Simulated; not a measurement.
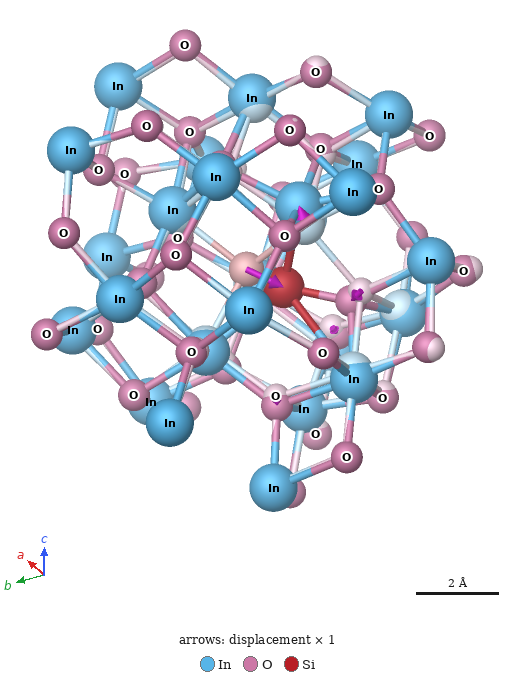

This is a relaxation of a defect cell of composition In32O47Si. The starting structure is drawn faded, the final one solid; purple arrows show the displacements, at their true length.

A ball-and-stick model of the atoms within 5.8 Å of the atom that moves most (axes of the cell of the calculation (origin shifted)), seen from a free direction.

The calculation used DFT, PBEsol, PAW, plane waves. Set-up: plane-wave cutoff 420 eV; k-point mesh 1 × 1 × 1; mesh shifted by (0.25, 0.25, 0.25); no spin polarisation; atoms relaxed in a fixed cell; force threshold 0.03 eV/Å; at most 80 steps.

Question: Which element moves most?

Answer: Silicon: up to 1.03 Å, against 0.53 Å for indium.

Question: What did the optimiser do to the structure, and how much energy did it gain?

Answer: The atom that moves furthest is the Si atom (1.03 Å along [−3 −2 −1]). Largest moves by element: Si 1.03 Å, In 0.53 Å, O 0.41 Å. The cell stays as it was. Near-neighbour distances that change, for instance: O–Si 2.976 → 1.736 Å, In–Si 2.199 → 3.316 Å, In–Si 3.987 → 3.208 Å, In–Si 4.036 → 3.276 Å. New bonds form: O–Si (2.98 → 1.74 Å). Bonds break: In–Si (2.20 → 3.32 Å). Among the angles between lasting bonds that change: O–In–Si 166.3° → 118.6°, O–In–Si 79.2° → 105.1°, O–In–O 113.6° → 136.3°. The energy falls by 5.394 eV per cell of the calculation in 11 geometry steps. The largest force component goes from 4.2 to 0.016 eV/Å. The run took 17 s on 1 × NVIDIA GB300 Max-Q with 8 threads of Arm Neoverse-V2, peak memory 2.1 GiB.
